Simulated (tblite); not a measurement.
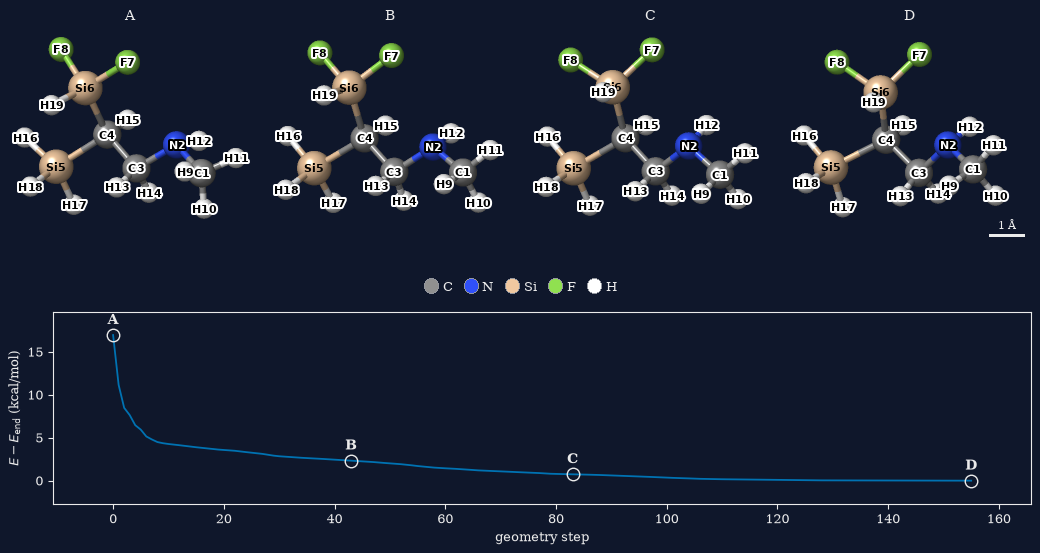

Frames of a relaxation of C$_{3}$H$_{11}$F$_{2}$NSi$_{2}$, marked on the history of the run. Style: ball-and-stick. Shown at a tilt.

Theory: GFN2-xTB geometry optimisation, gas phase in tblite 0.8.0. 

**Describe the path.**

After 155 geometry steps the energy has fallen by 17.0 kcal/mol. H19 moves most after the best rigid fit: 1.33 Å. Largest moves by element: H 1.33 Å, F 1.04 Å, Si 0.47 Å, C 0.31 Å, N 0.28 Å. Near-neighbour distances that change, for instance: N2–Si6 3.163 → 2.520 Å, Si6–F7 1.682 → 1.607 Å, Si6–F8 1.664 → 1.615 Å, N2–H12 1.063 → 1.015 Å. Among the angles between lasting bonds that change: Si5–C4–Si6 106.4° → 116.2°, C4–Si6–H19 111.8° → 121.2°, C4–C3–H14 103.5° → 112.8°. Among other motions, groups turn about C4–Si6 by about 30°. From step 0 to 43: H19 moves most (0.55 Å), energy −14.6 kcal/mol. From step 43 to 83: F7 moves most (0.61 Å), energy −1.60 kcal/mol. From step 83 to 155: H11 moves most (0.46 Å), energy −0.74 kcal/mol.

```tsv
step	E − E(0), kcal/mol
0	0.00
1	-5.80
2	-8.48
3	-9.32
4	-10.49
5	-11.01
6	-11.81
7	-12.15
8	-12.46
9	-12.59
10	-12.68
18	-13.27
25	-13.70
33	-14.25
41	-14.54
48	-14.84
56	-15.31
63	-15.63
71	-15.90
79	-16.15
86	-16.26
94	-16.45
102	-16.64
109	-16.78
117	-16.84
124	-16.90
132	-16.92
140	-16.93
147	-16.94
155	-16.95
```

Run time: the GFN2-xTB geometry optimisation behind this (19 atoms in its input) took 2.2 s (wall time) on one thread of Arm Neoverse N1, with a peak memory of 0.18 GiB. The host was shared with other jobs, which can slow a run.
